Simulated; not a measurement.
Single-point calculation of HfN$_{4}$H$_{7}$

HfN$_{4}$H$_{7}$, multiplicity 2, computed with r2SCAN/def2-SVP, UKS, core potentials def2-SVP.

The geometry was optimised with wB97X-V/def2-SVP.

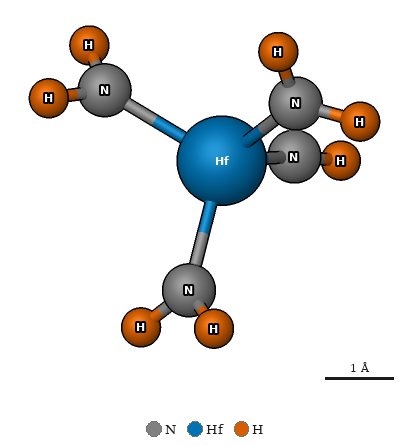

*The input geometry (ball-and-stick view, seen at a tilt). Sticks mark near contacts.*

Input file
```yaml
crystal:
  periodic: [false, false, false]
  atoms:
    - {symbol: "N", position_ang: [-1.878408, 0.333507, -0.682745]}
    - {symbol: Hf, position_ang: [0.011908, -0.080004, -0.029768]}
    - {symbol: "N", position_ang: [0.005925, -1.899638, 0.911174]}
    - {symbol: N, position_ang: [1.284296, -0.141067, -1.636589]}
    - {symbol: N, position_ang: [0.691269, 1.364101, 1.262612]}
    - {symbol: H, position_ang: [-2.875810, 0.499591, -0.808126]}
    - {symbol: H, position_ang: [-0.641133, -2.149171, 1.660035]}
    - {symbol: H, position_ang: [0.583956, -2.715395, 0.716400]}
    - {symbol: H, position_ang: [1.041724, -0.217980, -2.622896]}
    - {symbol: H, position_ang: [2.296266, -0.031837, -1.570630]}
    - {symbol: H, position_ang: [0.827843, 1.301656, 2.270290]}
    - {symbol: H, position_ang: [0.984214, 2.296676, 0.969445]}
basis:
  gaussian:
    orbitals: def2-SVP
magnetization:
  spin_polarized: true
  initial_magnetization: 1
hamiltonian:
  xc: r2scan
```

Run as:
```bash
dft run job.yaml --threads 8 --pin off --max-ram 17400MiB --events-out events.jsonl --progress --plain --runs-dir runs
```

The program's output
```
Functional definition: r2SCAN
  name "r2SCAN"
  parameter k0 = 0.174
  parameter k1 = 0.065
  parameter a1 = 4.9479
  exchange = r2scan_x(k0 = k0, k1 = k1, a1 = a1)
  correlation = r2scan_c
1408 factors; their error is unknown
mean field evaluation 1: about -7351.9628 eV, gradient 7.6e1 eV
mean field evaluation 2: about -7263.2896 eV, gradient 1.5e2 eV
mean field evaluation 4: about -7375.0118 eV, gradient 1.0e1 eV
mean field evaluation 8: about -7375.5448 eV, gradient 1.6e-1 eV
mean field evaluation 16: about -7375.4538 eV, gradient 8.4e-3 eV
mean field evaluation 32: about -7375.4538 eV, gradient 1.6e-5 eV
mean field -7375.45380218 eV, -271.0429279680 hartree, gradient 8.5e-6 eV, S^2 0.757789; 4 other end points of the search recorded, 0 dependent functions left out
reference -7375.45385058 eV, -271.0429297465 hartree; 24, 23 occupied and 99, 100 virtual orbitals, 1408 factors
Total energy: -7375.45385058 eV, -271.0429297465 hartree
```

Results in brief

- outcome: converged
- total energy: −271.042930 hartree
- basis functions: 123
- ⟨S²⟩: 0.758
- SCF solution under orbital rotations: stable
- hardware: 8 threads of Arm Neoverse V1, 24 GiB of memory available, shared host
- wall time: 9.6 s (CPU time 71 s)
- peak memory: 0.39 GiB
